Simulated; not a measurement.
## Molecular dynamics of AlHCl$_{3}$F (part 1 of 5)

- system: AlHCl$_{3}$F
- method: RKS r2SCANh/6-31G*

It belongs to a series of runs on one base structure; here: dynamics from the highest image of the converged band. Figures and captions count atoms from 1; the log counts them from 0 in places.

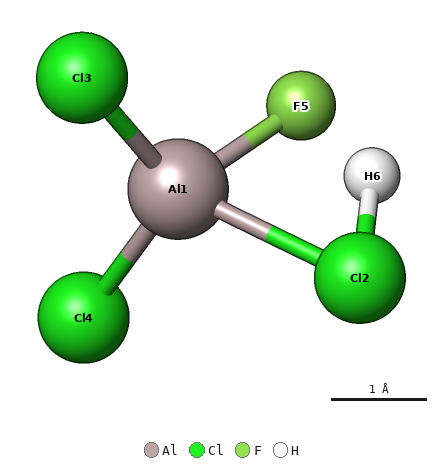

The input geometry (ball-and-stick view, seen at a tilt; atoms are numbered from 1 in the order of the input). Sticks mark near contacts.

**Results in brief**

| quantity | value |
| --- | --- |
| outcome | finished |
| mean temperature over the second half | 344 K |
| trajectory | 200 steps, 100 fs |
| ensemble | nve |
| temperature in the input | 300.0 K |
| time step | 0.5 fs |
| potential energy (last step) | −46897.7029 eV |
| mean-field energy (last step) | −46897.7029 eV |
| largest force (length of the vector) (last step) | 0.662 eV/Å |
| hardware | 2 threads of Intel Xeon (Granite Rapids), 32 GiB of memory available, shared host |
| wall time | 6.9 min (CPU time 13 min) |
| peak memory | 0.25 GiB |

So short a trajectory is not equilibrated.

**The input**
```yaml
crystal:
  periodic: [false, false, false]
  atoms:
    - { symbol: Al, position_ang: [0.017655, -0.35165, -0.046894] }
    - { symbol: Cl, position_ang: [0.019001, 0.05923, 2.232811] }
    - { symbol: Cl, position_ang: [1.821891, 0.203319, -0.920094] }
    - { symbol: Cl, position_ang: [-1.813402, 0.133531, -0.90559] }
    - { symbol: F, position_ang: [0.053184, -1.987581, 0.639787] }
    - { symbol: H, position_ang: [0.046972, -1.353051, 1.740779] }
basis:
  gaussian: { orbitals: "6-31G*" }
hamiltonian:
  xc: r2scanh
md:
  timestep: 0.5
  n_steps: 200
  ensemble: nve
  temperature: 300.0
  initial_velocities: maxwell_boltzmann
  seed: 6810
```

Run as:
```bash
dft run input.yaml --threads 2 --pin off --max-ram 3072MiB --backend cpu --events-out ev --progress --plain --runs-dir out
```

**What the program printed**
```
Engine: dft, x86_64-unknown-linux-gnu
Functional definition: r2SCANh
  parameter a = 0.1
  parameter k0 = 0.174
  parameter k1 = 0.065
  parameter a1 = 4.9479
  exchange = (1 - a)*r2scan_x(k0 = k0, k1 = k1, a1 = a1) + a*exact_x
  correlation = r2scan_c
905 factors; integrals over basis functions are off by at most 6.8e-4 eV
mean field evaluation 1: about -46896.0709 eV, gradient 3.0e1 eV
mean field evaluation 2: about -46894.6353 eV, gradient 4.4e1 eV
mean field evaluation 4: about -46897.7156 eV, gradient 9.6e-1 eV
mean field evaluation 8: about -46897.7233 eV, gradient 1.3e-2 eV
mean field -46897.72328360 eV, -1723.4595422539 hartree, gradient 8.6e-5 eV, S^2 0.000000; 0 other end points of the search recorded, 0 dependent functions left out
the calculation of the forces begins
reference -46897.72329491 eV, -1723.4595426693 hartree; 37, 37 occupied and 56, 56 virtual orbitals, 905 factors
md step     0: t =     0.00 fs  T =   300.0 K  F+E_penalty+E_count = -46897.72328360 eV  E_kin = 0.155112 eV  conserved = -46897.56817161 eV  (23 SCF iters)
these checks for a lower state are left out or cut short: starts, cluster_reference, orbital_swaps, neighbouring_geometries, increment
905 factors; integrals over basis functions are off by at most 6.8e-4 eV
mean field evaluation 16: about -46897.7223 eV, gradient 4.1e-1 eV
mean field -46897.72301757 eV, -1723.4595324771 hartree, gradient 2.3e-5 eV, S^2 0.000000; 0 other end points of the search recorded, 0 dependent functions left out
the calculation of the forces begins
reference -46897.72302888 eV, -1723.4595328929 hartree; 37, 37 occupied and 56, 56 virtual orbitals, 905 factors
md step     1: t =     0.50 fs  T =   299.5 K  F+E_penalty+E_count = -46897.72301757 eV  E_kin = 0.154847 eV  conserved = -46897.56817061 eV  (22 SCF iters)
[... from here on the SCF iterations and repeated set-up lines of each step are left out, up to the last step ...]
md step     2: t =     1.00 fs  T =   297.9 K  F+E_penalty+E_count = -46897.72217640 eV  E_kin = 0.154007 eV  conserved = -46897.56816906 eV  (22 SCF iters)
md step     3: t =     1.50 fs  T =   295.2 K  F+E_penalty+E_count = -46897.72078225 eV  E_kin = 0.152615 eV  conserved = -46897.56816721 eV  (23 SCF iters)
md step     4: t =     2.00 fs  T =   291.5 K  F+E_penalty+E_count = -46897.71886535 eV  E_kin = 0.150700 eV  conserved = -46897.56816504 eV  (23 SCF iters)
md step     5: t =     2.50 fs  T =   286.8 K  F+E_penalty+E_count = -46897.71646343 eV  E_kin = 0.148301 eV  conserved = -46897.56816200 eV  (23 SCF iters)
md step     6: t =     3.00 fs  T =   281.3 K  F+E_penalty+E_count = -46897.71362262 eV  E_kin = 0.145464 eV  conserved = -46897.56815853 eV  (23 SCF iters)
md step     7: t =     3.50 fs  T =   275.1 K  F+E_penalty+E_count = -46897.71039577 eV  E_kin = 0.142241 eV  conserved = -46897.56815493 eV  (23 SCF iters)
md step     8: t =     4.00 fs  T =   268.2 K  F+E_penalty+E_count = -46897.70684120 eV  E_kin = 0.138690 eV  conserved = -46897.56815089 eV  (23 SCF iters)
md step     9: t =     4.50 fs  T =   260.9 K  F+E_penalty+E_count = -46897.70302279 eV  E_kin = 0.134876 eV  conserved = -46897.56814651 eV  (23 SCF iters)
md step    10: t =     5.00 fs  T =   253.1 K  F+E_penalty+E_count = -46897.69900848 eV  E_kin = 0.130867 eV  conserved = -46897.56814193 eV  (23 SCF iters)
md step    11: t =     5.50 fs  T =   245.1 K  F+E_penalty+E_count = -46897.69486928 eV  E_kin = 0.126732 eV  conserved = -46897.56813756 eV  (23 SCF iters)
md step    12: t =     6.00 fs  T =   237.0 K  F+E_penalty+E_count = -46897.69067664 eV  E_kin = 0.122544 eV  conserved = -46897.56813294 eV  (23 SCF iters)
md step    13: t =     6.50 fs  T =   228.9 K  F+E_penalty+E_count = -46897.68650271 eV  E_kin = 0.118374 eV  conserved = -46897.56812854 eV  (23 SCF iters)
md step    14: t =     7.00 fs  T =   221.1 K  F+E_penalty+E_count = -46897.68241745 eV  E_kin = 0.114293 eV  conserved = -46897.56812457 eV  (23 SCF iters)
md step    15: t =     7.50 fs  T =   213.5 K  F+E_penalty+E_count = -46897.67848669 eV  E_kin = 0.110366 eV  conserved = -46897.56812069 eV  (23 SCF iters)
md step    16: t =     8.00 fs  T =   206.3 K  F+E_penalty+E_count = -46897.67477175 eV  E_kin = 0.106654 eV  conserved = -46897.56811734 eV  (23 SCF iters)
md step    17: t =     8.50 fs  T =   199.6 K  F+E_penalty+E_count = -46897.67132663 eV  E_kin = 0.103212 eV  conserved = -46897.56811454 eV  (23 SCF iters)
md step    18: t =     9.00 fs  T =   193.6 K  F+E_penalty+E_count = -46897.66819703 eV  E_kin = 0.100085 eV  conserved = -46897.56811236 eV  (23 SCF iters)
md step    19: t =     9.50 fs  T =   188.2 K  F+E_penalty+E_count = -46897.66541913 eV  E_kin = 0.097308 eV  conserved = -46897.56811091 eV  (23 SCF iters)
md step    20: t =    10.00 fs  T =   183.6 K  F+E_penalty+E_count = -46897.66301853 eV  E_kin = 0.094908 eV  conserved = -46897.56811023 eV  (25 SCF iters)
md step    21: t =    10.50 fs  T =   179.7 K  F+E_penalty+E_count = -46897.66101000 eV  E_kin = 0.092900 eV  conserved = -46897.56811030 eV  (23 SCF iters)
md step    22: t =    11.00 fs  T =   176.6 K  F+E_penalty+E_count = -46897.65939765 eV  E_kin = 0.091287 eV  conserved = -46897.56811104 eV  (23 SCF iters)
md step    23: t =    11.50 fs  T =   174.2 K  F+E_penalty+E_count = -46897.65817623 eV  E_kin = 0.090064 eV  conserved = -46897.56811232 eV  (23 SCF iters)
md step    24: t =    12.00 fs  T =   172.6 K  F+E_penalty+E_count = -46897.65733350 eV  E_kin = 0.089220 eV  conserved = -46897.56811388 eV  (23 SCF iters)
md step    25: t =    12.50 fs  T =   171.6 K  F+E_penalty+E_count = -46897.65685383 eV  E_kin = 0.088738 eV  conserved = -46897.56811541 eV  (23 SCF iters)
md step    26: t =    13.00 fs  T =   171.4 K  F+E_penalty+E_count = -46897.65672268 eV  E_kin = 0.088606 eV  conserved = -46897.56811659 eV  (29 SCF iters)
md step    27: t =    13.50 fs  T =   171.8 K  F+E_penalty+E_count = -46897.65693118 eV  E_kin = 0.088814 eV  conserved = -46897.56811715 eV  (29 SCF iters)
md step    28: t =    14.00 fs  T =   172.8 K  F+E_penalty+E_count = -46897.65747984 eV  E_kin = 0.089363 eV  conserved = -46897.56811690 eV  (29 SCF iters)
md step    29: t =    14.50 fs  T =   174.6 K  F+E_penalty+E_count = -46897.65838090 eV  E_kin = 0.090265 eV  conserved = -46897.56811586 eV  (23 SCF iters)
md step    30: t =    15.00 fs  T =   177.1 K  F+E_penalty+E_count = -46897.65965816 eV  E_kin = 0.091544 eV  conserved = -46897.56811408 eV  (23 SCF iters)
md step    31: t =    15.50 fs  T =   180.3 K  F+E_penalty+E_count = -46897.66134437 eV  E_kin = 0.093232 eV  conserved = -46897.56811201 eV  (23 SCF iters)
md step    32: t =    16.00 fs  T =   184.4 K  F+E_penalty+E_count = -46897.66347490 eV  E_kin = 0.095365 eV  conserved = -46897.56811020 eV  (23 SCF iters)
md step    33: t =    16.50 fs  T =   189.5 K  F+E_penalty+E_count = -46897.66607857 eV  E_kin = 0.097969 eV  conserved = -46897.56810935 eV  (23 SCF iters)
md step    34: t =    17.00 fs  T =   195.5 K  F+E_penalty+E_count = -46897.66916720 eV  E_kin = 0.101057 eV  conserved = -46897.56811022 eV  (23 SCF iters)
md step    35: t =    17.50 fs  T =   202.3 K  F+E_penalty+E_count = -46897.67272625 eV  E_kin = 0.104613 eV  conserved = -46897.56811326 eV  (23 SCF iters)
md step    36: t =    18.00 fs  T =   210.0 K  F+E_penalty+E_count = -46897.67670897 eV  E_kin = 0.108591 eV  conserved = -46897.56811787 eV  (23 SCF iters)
md step    37: t =    18.50 fs  T =   218.4 K  F+E_penalty+E_count = -46897.68103926 eV  E_kin = 0.112915 eV  conserved = -46897.56812393 eV  (23 SCF iters)
md step    38: t =    19.00 fs  T =   227.2 K  F+E_penalty+E_count = -46897.68561854 eV  E_kin = 0.117488 eV  conserved = -46897.56813059 eV  (23 SCF iters)
md step    39: t =    19.50 fs  T =   236.4 K  F+E_penalty+E_count = -46897.69034027 eV  E_kin = 0.122204 eV  conserved = -46897.56813671 eV  (23 SCF iters)
md step    40: t =    20.00 fs  T =   245.6 K  F+E_penalty+E_count = -46897.69510751 eV  E_kin = 0.126966 eV  conserved = -46897.56814121 eV  (23 SCF iters)
md step    41: t =    20.50 fs  T =   254.7 K  F+E_penalty+E_count = -46897.69984993 eV  E_kin = 0.131707 eV  conserved = -46897.56814326 eV  (25 SCF iters)
md step    42: t =    21.00 fs  T =   263.8 K  F+E_penalty+E_count = -46897.70453634 eV  E_kin = 0.136394 eV  conserved = -46897.56814254 eV  (23 SCF iters)
md step    43: t =    21.50 fs  T =   272.8 K  F+E_penalty+E_count = -46897.70917973 eV  E_kin = 0.141040 eV  conserved = -46897.56813930 eV  (23 SCF iters)
md step    44: t =    22.00 fs  T =   281.8 K  F+E_penalty+E_count = -46897.71383326 eV  E_kin = 0.145699 eV  conserved = -46897.56813428 eV  (23 SCF iters)
md step    45: t =    22.50 fs  T =   291.0 K  F+E_penalty+E_count = -46897.71857790 eV  E_kin = 0.150449 eV  conserved = -46897.56812879 eV  (23 SCF iters)
md step    46: t =    23.00 fs  T =   300.5 K  F+E_penalty+E_count = -46897.72350316 eV  E_kin = 0.155379 eV  conserved = -46897.56812384 eV  (23 SCF iters)
md step    47: t =    23.50 fs  T =   310.5 K  F+E_penalty+E_count = -46897.72868711 eV  E_kin = 0.160566 eV  conserved = -46897.56812114 eV  (23 SCF iters)
md step    48: t =    24.00 fs  T =   321.2 K  F+E_penalty+E_count = -46897.73417485 eV  E_kin = 0.166054 eV  conserved = -46897.56812097 eV  (22 SCF iters)
md step    49: t =    24.50 fs  T =   332.4 K  F+E_penalty+E_count = -46897.73996569 eV  E_kin = 0.171841 eV  conserved = -46897.56812439 eV  (22 SCF iters)
md step    50: t =    25.00 fs  T =   344.0 K  F+E_penalty+E_count = -46897.74600302 eV  E_kin = 0.177872 eV  conserved = -46897.56813145 eV  (29 SCF iters)
md step    51: t =    25.50 fs  T =   355.9 K  F+E_penalty+E_count = -46897.75217502 eV  E_kin = 0.184034 eV  conserved = -46897.56814080 eV  (28 SCF iters)
md step    52: t =    26.00 fs  T =   367.8 K  F+E_penalty+E_count = -46897.75833072 eV  E_kin = 0.190179 eV  conserved = -46897.56815128 eV  (28 SCF iters)
md step    53: t =    26.50 fs  T =   379.4 K  F+E_penalty+E_count = -46897.76430695 eV  E_kin = 0.196147 eV  conserved = -46897.56816030 eV  (28 SCF iters)
md step    54: t =    27.00 fs  T =   390.3 K  F+E_penalty+E_count = -46897.76996591 eV  E_kin = 0.201801 eV  conserved = -46897.56816526 eV  (28 SCF iters)
md step    55: t =    27.50 fs  T =   400.5 K  F+E_penalty+E_count = -46897.77522816 eV  E_kin = 0.207063 eV  conserved = -46897.56816551 eV  (28 SCF iters)
md step    56: t =    28.00 fs  T =   409.9 K  F+E_penalty+E_count = -46897.78008912 eV  E_kin = 0.211928 eV  conserved = -46897.56816075 eV  (28 SCF iters)
md step    57: t =    28.50 fs  T =   418.7 K  F+E_penalty+E_count = -46897.78462220 eV  E_kin = 0.216470 eV  conserved = -46897.56815203 eV  (28 SCF iters)
md step    58: t =    29.00 fs  T =   427.1 K  F+E_penalty+E_count = -46897.78896059 eV  E_kin = 0.220819 eV  conserved = -46897.56814193 eV  (28 SCF iters)
md step    59: t =    29.50 fs  T =   435.4 K  F+E_penalty+E_count = -46897.79325552 eV  E_kin = 0.225121 eV  conserved = -46897.56813430 eV  (23 SCF iters)
md step    60: t =    30.00 fs  T =   443.9 K  F+E_penalty+E_count = -46897.79762086 eV  E_kin = 0.229489 eV  conserved = -46897.56813228 eV  (22 SCF iters)
md step    61: t =    30.50 fs  T =   452.5 K  F+E_penalty+E_count = -46897.80208807 eV  E_kin = 0.233952 eV  conserved = -46897.56813643 eV  (25 SCF iters)
md step    62: t =    31.00 fs  T =   461.2 K  F+E_penalty+E_count = -46897.80659221 eV  E_kin = 0.238446 eV  conserved = -46897.56814581 eV  (22 SCF iters)
md step    63: t =    31.50 fs  T =   469.7 K  F+E_penalty+E_count = -46897.81098673 eV  E_kin = 0.242829 eV  conserved = -46897.56815806 eV  (22 SCF iters)
md step    64: t =    32.00 fs  T =   477.6 K  F+E_penalty+E_count = -46897.81508345 eV  E_kin = 0.246913 eV  conserved = -46897.56817007 eV  (22 SCF iters)
md step    65: t =    32.50 fs  T =   484.5 K  F+E_penalty+E_count = -46897.81870581 eV  E_kin = 0.250528 eV  conserved = -46897.56817782 eV  (22 SCF iters)
md step    66: t =    33.00 fs  T =   490.4 K  F+E_penalty+E_count = -46897.82174280 eV  E_kin = 0.253563 eV  conserved = -46897.56817943 eV  (22 SCF iters)
md step    67: t =    33.50 fs  T =   495.1 K  F+E_penalty+E_count = -46897.82418132 eV  E_kin = 0.256007 eV  conserved = -46897.56817428 eV  (22 SCF iters)
md step    68: t =    34.00 fs  T =   498.9 K  F+E_penalty+E_count = -46897.82611264 eV  E_kin = 0.257949 eV  conserved = -46897.56816401 eV  (21 SCF iters)
md step    69: t =    34.50 fs  T =   502.0 K  F+E_penalty+E_count = -46897.82770686 eV  E_kin = 0.259555 eV  conserved = -46897.56815183 eV  (22 SCF iters)
md step    70: t =    35.00 fs  T =   504.8 K  F+E_penalty+E_count = -46897.82916601 eV  E_kin = 0.261025 eV  conserved = -46897.56814065 eV  (22 SCF iters)
md step    71: t =    35.50 fs  T =   507.8 K  F+E_penalty+E_count = -46897.83067395 eV  E_kin = 0.262541 eV  conserved = -46897.56813319 eV  (22 SCF iters)
md step    72: t =    36.00 fs  T =   511.0 K  F+E_penalty+E_count = -46897.83235151 eV  E_kin = 0.264220 eV  conserved = -46897.56813141 eV  (22 SCF iters)
md step    73: t =    36.50 fs  T =   514.6 K  F+E_penalty+E_count = -46897.83422724 eV  E_kin = 0.266092 eV  conserved = -46897.56813556 eV  (22 SCF iters)
md step    74: t =    37.00 fs  T =   518.5 K  F+E_penalty+E_count = -46897.83623199 eV  E_kin = 0.268087 eV  conserved = -46897.56814479 eV  (22 SCF iters)
md step    75: t =    37.50 fs  T =   522.3 K  F+E_penalty+E_count = -46897.83821479 eV  E_kin = 0.270058 eV  conserved = -46897.56815652 eV  (22 SCF iters)
md step    76: t =    38.00 fs  T =   525.7 K  F+E_penalty+E_count = -46897.83998319 eV  E_kin = 0.271816 eV  conserved = -46897.56816723 eV  (22 SCF iters)
md step    77: t =    38.50 fs  T =   528.4 K  F+E_penalty+E_count = -46897.84135864 eV  E_kin = 0.273185 eV  conserved = -46897.56817376 eV  (22 SCF iters)
md step    78: t =    39.00 fs  T =   530.0 K  F+E_penalty+E_count = -46897.84222784 eV  E_kin = 0.274054 eV  conserved = -46897.56817373 eV  (22 SCF iters)
md step    79: t =    39.50 fs  T =   530.7 K  F+E_penalty+E_count = -46897.84257988 eV  E_kin = 0.274414 eV  conserved = -46897.56816633 eV  (22 SCF iters)
md step    80: t =    40.00 fs  T =   530.6 K  F+E_penalty+E_count = -46897.84251880 eV  E_kin = 0.274366 eV  conserved = -46897.56815305 eV  (22 SCF iters)
md step    81: t =    40.50 fs  T =   530.1 K  F+E_penalty+E_count = -46897.84224080 eV  E_kin = 0.274103 eV  conserved = -46897.56813766 eV  (22 SCF iters)
md step    82: t =    41.00 fs  T =   529.7 K  F+E_penalty+E_count = -46897.84197719 eV  E_kin = 0.273852 eV  conserved = -46897.56812482 eV  (21 SCF iters)
md step    83: t =    41.50 fs  T =   529.6 K  F+E_penalty+E_count = -46897.84192153 eV  E_kin = 0.273803 eV  conserved = -46897.56811866 eV  (22 SCF iters)
md step    84: t =    42.00 fs  T =   530.0 K  F+E_penalty+E_count = -46897.84216671 eV  E_kin = 0.274046 eV  conserved = -46897.56812103 eV  (25 SCF iters)
md step    85: t =    42.50 fs  T =   531.0 K  F+E_penalty+E_count = -46897.84267692 eV  E_kin = 0.274546 eV  conserved = -46897.56813068 eV  (22 SCF iters)
md step    86: t =    43.00 fs  T =   532.2 K  F+E_penalty+E_count = -46897.84330442 eV  E_kin = 0.275160 eV  conserved = -46897.56814406 eV  (22 SCF iters)
md step    87: t =    43.50 fs  T =   533.2 K  F+E_penalty+E_count = -46897.84384352 eV  E_kin = 0.275687 eV  conserved = -46897.56815664 eV  (22 SCF iters)
md step    88: t =    44.00 fs  T =   533.7 K  F+E_penalty+E_count = -46897.84410230 eV  E_kin = 0.275938 eV  conserved = -46897.56816426 eV  (22 SCF iters)
md step    89: t =    44.50 fs  T =   533.4 K  F+E_penalty+E_count = -46897.84396730 eV  E_kin = 0.275803 eV  conserved = -46897.56816469 eV  (22 SCF iters)
md step    90: t =    45.00 fs  T =   532.4 K  F+E_penalty+E_count = -46897.84343854 eV  E_kin = 0.275281 eV  conserved = -46897.56815781 eV  (22 SCF iters)
md step    91: t =    45.50 fs  T =   530.9 K  F+E_penalty+E_count = -46897.84262835 eV  E_kin = 0.274482 eV  conserved = -46897.56814604 eV  (22 SCF iters)
md step    92: t =    46.00 fs  T =   529.2 K  F+E_penalty+E_count = -46897.84172571 eV  E_kin = 0.273593 eV  conserved = -46897.56813274 eV  (22 SCF iters)
md step    93: t =    46.50 fs  T =   527.7 K  F+E_penalty+E_count = -46897.84094208 eV  E_kin = 0.272820 eV  conserved = -46897.56812182 eV  (22 SCF iters)
md step    94: t =    47.00 fs  T =   526.7 K  F+E_penalty+E_count = -46897.84045203 eV  E_kin = 0.272336 eV  conserved = -46897.56811579 eV  (22 SCF iters)
md step    95: t =    47.50 fs  T =   526.5 K  F+E_penalty+E_count = -46897.84034787 eV  E_kin = 0.272231 eV  conserved = -46897.56811676 eV  (22 SCF iters)
md step    96: t =    48.00 fs  T =   527.0 K  F+E_penalty+E_count = -46897.84061307 eV  E_kin = 0.272489 eV  conserved = -46897.56812428 eV  (22 SCF iters)
md step    97: t =    48.50 fs  T =   528.0 K  F+E_penalty+E_count = -46897.84112620 eV  E_kin = 0.272990 eV  conserved = -46897.56813648 eV  (22 SCF iters)
md step    98: t =    49.00 fs  T =   529.1 K  F+E_penalty+E_count = -46897.84169104 eV  E_kin = 0.273541 eV  conserved = -46897.56815036 eV  (21 SCF iters)
md step    99: t =    49.50 fs  T =   529.8 K  F+E_penalty+E_count = -46897.84208752 eV  E_kin = 0.273926 eV  conserved = -46897.56816199 eV  (22 SCF iters)
md step   100: t =    50.00 fs  T =   529.9 K  F+E_penalty+E_count = -46897.84213246 eV  E_kin = 0.273965 eV  conserved = -46897.56816738 eV  (22 SCF iters)
md step   101: t =    50.50 fs  T =   529.1 K  F+E_penalty+E_count = -46897.84173550 eV  E_kin = 0.273570 eV  conserved = -46897.56816504 eV  (22 SCF iters)
md step   102: t =    51.00 fs  T =   527.6 K  F+E_penalty+E_count = -46897.84092875 eV  E_kin = 0.272773 eV  conserved = -46897.56815536 eV  (21 SCF iters)
md step   103: t =    51.50 fs  T =   525.5 K  F+E_penalty+E_count = -46897.83986168 eV  E_kin = 0.271721 eV  conserved = -46897.56814096 eV  (22 SCF iters)
md step   104: t =    52.00 fs  T =   523.4 K  F+E_penalty+E_count = -46897.83875736 eV  E_kin = 0.270631 eV  conserved = -46897.56812648 eV  (22 SCF iters)
md step   105: t =    52.50 fs  T =   521.7 K  F+E_penalty+E_count = -46897.83783981 eV  E_kin = 0.269723 eV  conserved = -46897.56811689 eV  (21 SCF iters)
md step   106: t =    53.00 fs  T =   520.5 K  F+E_penalty+E_count = -46897.83725781 eV  E_kin = 0.269142 eV  conserved = -46897.56811598 eV  (22 SCF iters)
md step   107: t =    53.50 fs  T =   520.1 K  F+E_penalty+E_count = -46897.83703039 eV  E_kin = 0.268907 eV  conserved = -46897.56812348 eV  (25 SCF iters)
md step   108: t =    54.00 fs  T =   520.1 K  F+E_penalty+E_count = -46897.83704069 eV  E_kin = 0.268903 eV  conserved = -46897.56813726 eV  (22 SCF iters)
md step   109: t =    54.50 fs  T =   520.1 K  F+E_penalty+E_count = -46897.83707330 eV  E_kin = 0.268921 eV  conserved = -46897.56815264 eV  (22 SCF iters)
md step   110: t =    55.00 fs  T =   519.7 K  F+E_penalty+E_count = -46897.83688641 eV  E_kin = 0.268722 eV  conserved = -46897.56816489 eV  (22 SCF iters)
```
